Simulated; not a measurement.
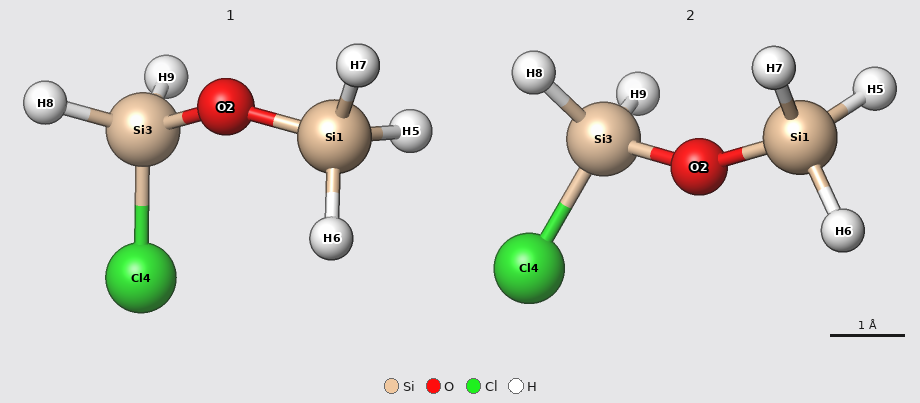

Two geometries of Si$_{2}$H$_{5}$OCl, drawn at one scale. One is the start of a relaxation, the other its converged end. Style: ball-and-stick. Shown at a tilt.

Method: RKS PBE0-D4/def2-TZVP. Set-up: force threshold 0.005 eV/Å; at most 200 steps.

Which one is relaxed?

Answer. Structure 1 is the relaxed one. The energy falls by 0.111 eV in 33 accepted moves (37 points after the start). The largest force component goes from 0.67 to 0.0016 eV/Å. The line search rejected the trial steps at points 7, 12, 15, 28 of the run, counted from 0. Cl4 moves most after the best rigid fit: 0.98 Å. Largest moves by element: Cl 0.98 Å, O 0.87 Å, H 0.71 Å, Si 0.15 Å. Among the contacts that change: O2–Si3 1.655 → 1.619 Å, Si1–O2 1.672 → 1.643 Å, Si1–H5 1.505 → 1.485 Å, Si3–Cl4 2.073 → 2.053 Å. Bond angles that change, for instance: Si1–O2–Si3 152.8° → 146.2°, O2–Si1–H7 110.0° → 107.5°. Among other motions, groups turn about O2–Si3 by about 145°, Si1–O2 by about 115°. The run took roughly 3 core-minutes on a shared host.
